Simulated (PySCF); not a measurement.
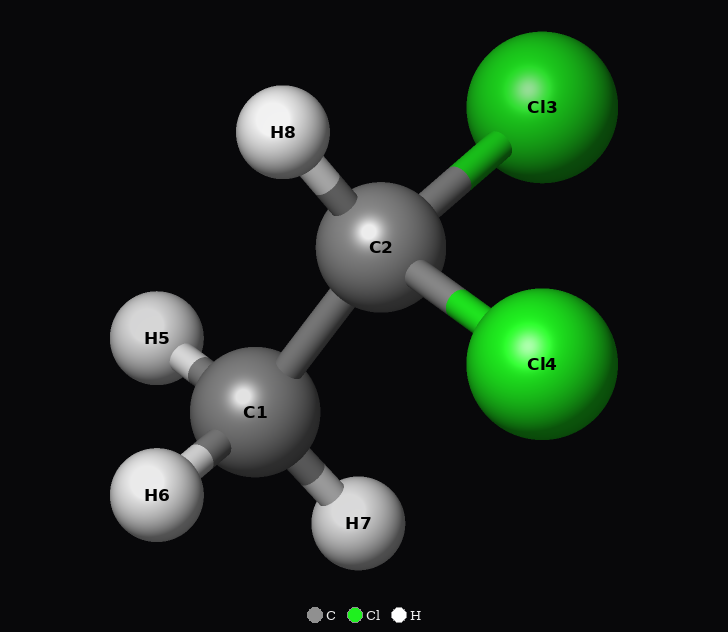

The geometry was computed by an optimisation with GFN2-xTB. No frequency run is at hand to confirm it as a minimum. Method: B3LYP/pcJ-1 indirect spin-spin coupling, non-relativistic, gas phase (PySCF 2.14.0). Isotopes: 13C, 1H.

Give the spin–spin coupling constants of these pairs, with the number of bonds between them: C1/C2, C1/H6, C1/H7, C2/H8, C2/H6, C2/H5, H6/H7, H5/H8.

```csv
pair,bonds apart,J (Hz)
"C1, C2",1,41.2
"C1, H6",1,135.1
"C1, H7",1,141.8
"C2, H8",1,188.1
"C2, H6",2,−0.6
"C2, H5",2,−0.6
"H6, H7",2,−13.9
"H5, H8",3,3.4
```

Timing: the B3LYP/pcJ-1 indirect spin-spin coupling run behind this (8 atoms in its input) took 16 s of wall time on one thread (processor not recorded).
